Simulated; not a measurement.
Single-point calculation of Pd6B

The run: single-point calculation of Pd6B (Pm-3m, 7 atoms in the cell). Method and program: DFT PBE, scalar-relativistic, plane waves, PAW, no spin polarisation.

The structure was made by swapping elements on the sites of another compound; it need not be a known phase. It belongs to a series of runs on one base structure; here: CaB6 type (Pm-3m, No. 221). Figures and captions count atoms from 1; the log counts them from 0 in places.

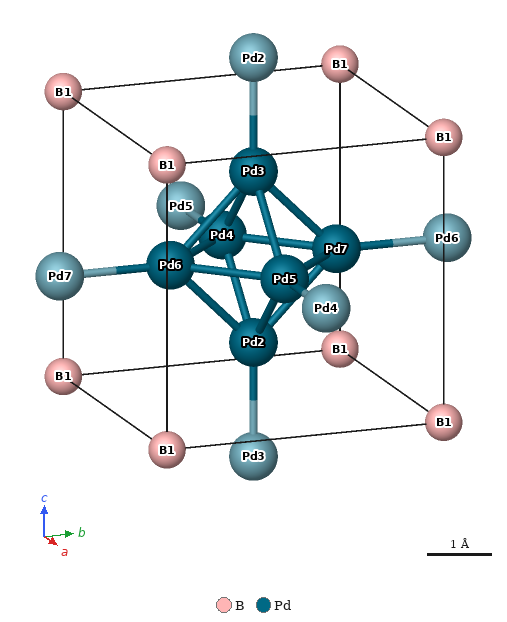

The structure as given in the input (ball-and-stick view of the cell of the calculation, seen slightly off an axis; neighbours outside the cell are drawn fainter; atoms are numbered from 1 in the order of the input).

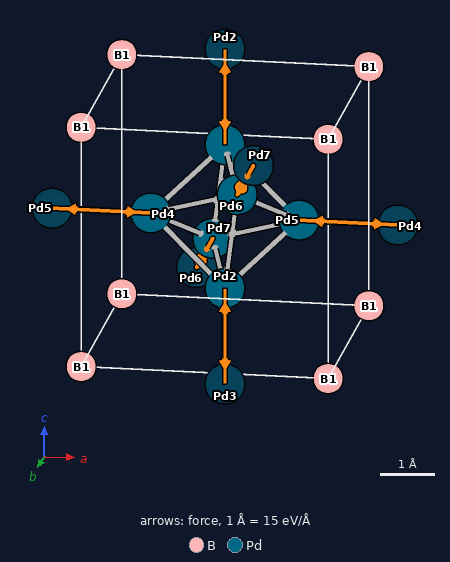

Forces on the atoms as orange arrows (ball-and-stick view of the cell of the calculation, seen at an oblique angle; neighbours outside the cell are drawn fainter; atoms are numbered from 1 in the order of the input). The largest act on all 6 Pd atoms (24.72 eV/Å). The geometry is not a stationary point of this energy.

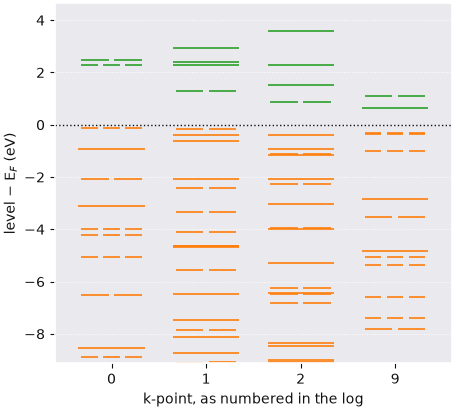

Kohn–Sham levels near the Fermi level (dotted) at the few k-points that the log prints; levels within 0.02 eV of each other stand side by side. The system is metallic on the full mesh.

The input and output of the run follow.

The input:
```yaml
crystal:
  lattice:
    - [4.6420996265, 0.0, 0.0]
    - [0.0, 4.6420996265, 0.0]
    - [0.0, 0.0, 4.6420996265]
  atoms:
    - { symbol: B, position: [0.0, 0.0, 0.0] }
    - { symbol: Pd, position: [0.5, 0.5, 0.2] }
    - { symbol: Pd, position: [0.5, 0.5, 0.8] }
    - { symbol: Pd, position: [0.2, 0.5, 0.5] }
    - { symbol: Pd, position: [0.8, 0.5, 0.5] }
    - { symbol: Pd, position: [0.5, 0.2, 0.5] }
    - { symbol: Pd, position: [0.5, 0.8, 0.5] }
basis:
  ecutwfc: 420
kpoints:
  mp_grid: { grid: [4, 4, 4] }
hamiltonian:
  xc: pbe
scf:
  occupations: { method: gaussian, width: 0.1 }
  lower_state_search: "off"
output:
  forces: true
  stress: true
  eigenvalues: true
```

Run as:
```bash
dft run input.yaml --threads 1 --pin off --max-ram 2560MiB --backend cpu --events-out ev --progress --plain --runs-dir out
```

What the program printed:
```
Engine: dft, aarch64-unknown-linux-gnu
Pseudopotentials: kind: paw
Pseudopotential: B, paw, valence charge 3, recommended cutoff 420 eV (normal), B.paw
Pseudopotential: Pd, paw, valence charge 18, recommended cutoff 420 eV (normal), Pd.paw
Functional definition: PBE
  parameter kappa = 0.804
  parameter beta = 0.06672455060314922
  exchange = pbe_x(kappa = kappa, mu = beta*pi^2/3)
  correlation = pbe_c(beta = beta)
Crystal: 7 atoms, lattice volume = 100.033 Å³
Basis set: ecut = 420 eV, 1935 PW (Γ), exchange–correlation on 64×64×64 points (8 copies of the dense FFT grid, shifted against one another)
Bands: 67, of which v1, the nominal top of the filled ones, is band 56 counted from 1 (55 counted from 0)
Symmetry: 48 space group operations
Space group: Pm-3m (ITA 221), of the structure as read, at distance tolerance 4.6e-5 Å
k-points: 10 of 64
Non-local potential: B, projectors of the file, l = 0: 2, l = 1: 2, l = 2: 1
Non-local potential: Pd, projectors of the file, l = 0: 2, l = 1: 2, l = 2: 2, l = 3: 1
PAW form: soft (Blöchl's): semilocal exchange-correlation on the pseudo side does not see the compensation charge
PAW one-centre angular grid: B, 110 points (default); XC on 64 Gauss nodes
PAW one-centre angular grid: Pd, 590 points (default); XC on 64 Gauss nodes
Initial density: superposition of atomic densities (neutral atoms: chi_scale 0, normalization atom), corrected by the library's trained network
Initial wavefunctions: pseudopotential atomic-orbital guess
Functional: x = pbe(κ = 0.804, μ = 0.2195149727645171), c = pbe(β = 0.06672455060314922)
SCF iter   1: F=—  HF=-41924.120137 eV  |F-HF|=—  |Δ(HF+E_count)|=         —  Δρ=3.49e-2  dr2=1.15e0  ethr=1.77e-3  ⟨swp⟩=5.7  Hψ=2530  notcnv=0  defer=8
preconditioner: auto → LDOS  [metal: Δε(μ)=0.076 eV  Ē_g=10.244 eV  σ=0.100 eV  W_gap=0.39  n_scr=32 (ndim 8)  ℏωp=29.5 eV  f_vac=0.042  D(μ)=5.71/eV (n_scr^D=56)  β→1.0]
SCF iter   2: F=—  HF=-41924.309113 eV  |F-HF|=—  |Δ(HF+E_count)|=   1.89e-1  Δρ=3.70e-2  dr2=1.91e0  ethr=1.03e-3  ⟨swp⟩=3.0  Hψ=1415  notcnv=0  defer=38
SCF iter   3: F=—  HF=-41923.883286 eV  |F-HF|=—  |Δ(HF+E_count)|=   4.26e-1  Δρ=5.27e-3  dr2=2.06e-2  ethr=1.03e-3  ⟨swp⟩=2.6  Hψ=1048  notcnv=0  defer=38
SCF iter   4: F=—  HF=-41923.878948 eV  |F-HF|=—  |Δ(HF+E_count)|=   4.34e-3  Δρ=8.49e-4  dr2=3.73e-4  ethr=1.85e-5  ⟨swp⟩=2.0  Hψ=1064  notcnv=0  defer=15
automatic band count: iteration 4 solves 65 bands in place of 67: the levels show a gap, and the empty bands left out lie too high to hold charge; the band table lists the bands solved (type scf.n_extra_bands for more)
SCF iter   5: F=—  HF=-41923.878940 eV  |F-HF|=—  |Δ(HF+E_count)|=   7.66e-6  Δρ=1.64e-4  dr2=1.18e-5  ethr=3.36e-7  ⟨swp⟩=2.0  Hψ=1126  notcnv=0  defer=15
SCF iter   6: F=—  HF=-41923.878579 eV  |F-HF|=—  |Δ(HF+E_count)|=   3.61e-4  Δρ=5.46e-5  dr2=2.55e-6  ethr=1.06e-8  ⟨swp⟩=2.9  Hψ=1170  notcnv=0  defer=15
SCF iter   7: F=—  HF=-41923.878581 eV  |F-HF|=—  |Δ(HF+E_count)|=   1.34e-6  Δρ=1.94e-5  dr2=2.25e-7  ethr=2.29e-9  ⟨swp⟩=2.0  Hψ=820  notcnv=0  defer=15
SCF iter   8: F=-41923.878581 eV  HF=-41923.878581 eV  |F-HF|=1.71e-9  |Δ(HF+E_count)|=   1.22e-7  Δρ=4.09e-6  dr2=1.11e-8  ethr=9.01e-11  ⟨swp⟩=9.3  Hψ=2482  notcnv=0
SCF 1 converged in 8 iterations: F = -41923.878581 eV  dr2 = 1.11e-8
  greatest PAW one-centre occupation: 1.003 electrons in one spin orbital (limit 2), on the Pd atom at site 2 (counted from 0), in its partial waves of l = 1
SCF converged after 8 iterations
Free energy (F): -41923.878581 eV
Harris-Foulkes:  -41923.878581 eV  (|F-HF|=1.71e-9)
Internal energy: -41923.850874 eV  (E = F + TS)
E sigma→0 (E₀):  -41923.864727 eV
Entropy (-TS):   -0.027707 eV (-3.958 meV/atom)
Fermi energy:    19.708467 eV
--- Per-component energies (eV) ---
  E_band       = -1207.015026
  E_kinetic    = 3308.279522
  E_local      = -22108.212756  (includes V_loc(G=0)·N_el)
  E_nonlocal   = 1373.063692
  E_hartree    = 9811.514658
  E_xc         = -1079.912982
  E_vxc        = -1356.456729  (∫ρ·V_xc dr)
  E_paw        = -22626.257275  (= ΣΔE_a)
  E_vpaw       = -2046.723481  (= ΣTr[D̂ρ^β])
  E_aug_tail   = 0.001281  (compensation charges beyond the density's cutoff)
  E_ewald      = -10602.327015
  E_smearing   = -0.027707  (= −TS)
  E_closure    = -0.000000  (closes the sum)
  Σ components = -41923.878581   (vs F -41923.878581, Δ=0.00e0)
--- Forces (eV/Å), atoms counted from 1 ---
  atom   1  B     -0.00000000     0.00000000     0.00000000
  atom   2  Pd     0.00000000    -0.00000000   -24.71578498
  atom   3  Pd     0.00000000    -0.00000000    24.71578498
  atom   4  Pd   -24.71578498     0.00000000     0.00000000
  atom   5  Pd    24.71578498    -0.00000000     0.00000000
  atom   6  Pd    -0.00000000   -24.71578498     0.00000000
  atom   7  Pd     0.00000000    24.71578498     0.00000000
  max |Σ_I F_I| component: 2.84e-14 eV/Å
--- Stress (GPa, compression-positive) ---
      304.752548       0.000000       0.000000
       -0.000000     304.752548       0.000000
        0.000000       0.000000     304.752548
  P = ⅓ Tr σ = 304.7525 GPa (3047.525 kbar)
--- Band table (eV; the first three rows and the last of 10) ---
  k-point 0: bands = ["-69.3301", "-67.9436", "-67.9436", "-67.6460", "-67.6460", "-67.6460", "-39.1787", "-35.4433", "-35.4433", "-35.1914", "-35.1914", "-35.1914", "-34.7216", "-34.7216", "-34.7216", "-33.5234", "-33.5234", "-33.5234", "-32.1361", "-32.1361", "-32.1361", "-31.9611", "-31.9611", "-31.9611", "3.0739", "8.6738", "8.6738", "8.6738", "9.7891", "9.8960", "9.8960", "9.8960", "10.5514", "10.5514", "10.8283", "10.8283", "10.8283", "11.1759", "13.2001", "13.2001", "14.6370", "14.6370", "14.6370", "15.4884", "15.4884", "15.4884", "15.7282", "15.7282", "15.7282", "16.6141", "17.6427", "17.6427", "18.7848", "19.5813", "19.5813", "19.5813", "21.9853", "21.9853", "21.9853", "22.1718", "22.1718", "24.6171", "24.6171", "24.6171", "26.6573"]
  k-point 1: bands = ["-69.2617", "-68.2042", "-67.9436", "-67.6460", "-67.6460", "-67.4530", "-38.9439", "-36.5792", "-35.4433", "-35.1545", "-35.1545", "-34.8230", "-34.8230", "-34.7216", "-34.1134", "-33.5236", "-33.4053", "-33.4053", "-32.3155", "-32.1636", "-32.1636", "-31.9872", "-31.9872", "-31.9611", "3.5516", "8.1602", "8.3401", "8.3401", "9.5426", "9.5426", "9.5845", "10.0222", "10.6127", "10.6140", "10.9737", "11.5924", "11.8744", "11.8744", "12.2377", "13.2226", "14.1398", "14.1398", "15.0155", "15.0588", "15.0812", "15.6138", "15.6138", "16.3703", "16.3703", "17.2802", "17.2809", "17.6411", "19.0817", "19.3151", "19.5360", "19.5360", "21.0045", "21.0045", "21.9854", "22.1139", "22.6290", "24.6250", "24.7512", "24.7512", "27.0401"]
  k-point 2: bands = ["-69.1736", "-68.4005", "-67.9436", "-67.6460", "-67.6460", "-67.3439", "-38.5736", "-37.3143", "-35.4433", "-35.0838", "-35.0838", "-34.9494", "-34.9494", "-34.7215", "-33.5236", "-33.4352", "-33.2884", "-33.2884", "-32.6315", "-32.2045", "-32.2045", "-32.0073", "-32.0073", "-31.9611", "4.2126", "7.4012", "8.0444", "8.0444", "9.4540", "9.4540", "9.4615", "10.0713", "10.6178", "10.7134", "11.2329", "11.3478", "12.9042", "12.9042", "13.2217", "13.2220", "13.2732", "13.4693", "13.4693", "14.4222", "15.7120", "15.7400", "15.7400", "16.6824", "17.4337", "17.4337", "17.6397", "18.5579", "18.5832", "18.5832", "18.7909", "19.3218", "20.5874", "20.5874", "21.2316", "21.9855", "23.2766", "24.6273", "24.6273", "26.0551", "26.4068"]
  k-point 9: bands = ["-68.6616", "-68.4004", "-68.4004", "-68.4004", "-67.1430", "-67.1430", "-37.2651", "-37.2651", "-37.2651", "-36.0541", "-35.1384", "-35.1384", "-35.1384", "-33.0426", "-33.0426", "-33.0426", "-33.0237", "-33.0237", "-33.0237", "-32.4861", "-32.4861", "-32.4861", "-31.8725", "-31.8725", "6.8232", "6.8232", "6.8232", "7.7916", "8.7480", "8.9245", "8.9245", "8.9245", "11.9103", "11.9103", "12.3232", "12.3232", "12.3232", "13.1030", "13.1030", "13.1030", "14.3440", "14.3440", "14.3440", "14.6579", "14.6579", "14.6579", "14.8898", "16.1695", "16.1695", "16.8687", "18.7159", "18.7159", "18.7159", "19.3590", "19.3590", "19.3590", "19.3969", "19.3969", "19.3969", "20.3565", "20.8151", "20.8151", "25.1862", "25.1862", "25.1862"]
```

Key numbers:

```json
{"quantity": "outcome", "value": "converged"}
{"quantity": "space group (tolerance 0.01 Å)", "value": "Pm-3m (221)"}
{"quantity": "electrons treated", "value": "111"}
{"quantity": "free energy", "value": "−41923.8786 eV"}
{"quantity": "Fermi energy", "value": "19.708 eV"}
{"quantity": "gap on the k-point mesh", "value": "none (metallic)"}
{"quantity": "pressure", "value": "304.75 GPa"}
{"quantity": "largest force (length of the vector)", "value": "24.716 eV/Å"}
{"quantity": "hardware", "value": "1 thread of Arm Neoverse V1, 112 GiB of memory available, shared host"}
{"quantity": "wall time", "value": "4.9 s"}
{"quantity": "peak memory", "value": "0.35 GiB"}
```

Notes:

The cell is under a pressure of 305 GPa at this level, so it is not at its equilibrium volume.
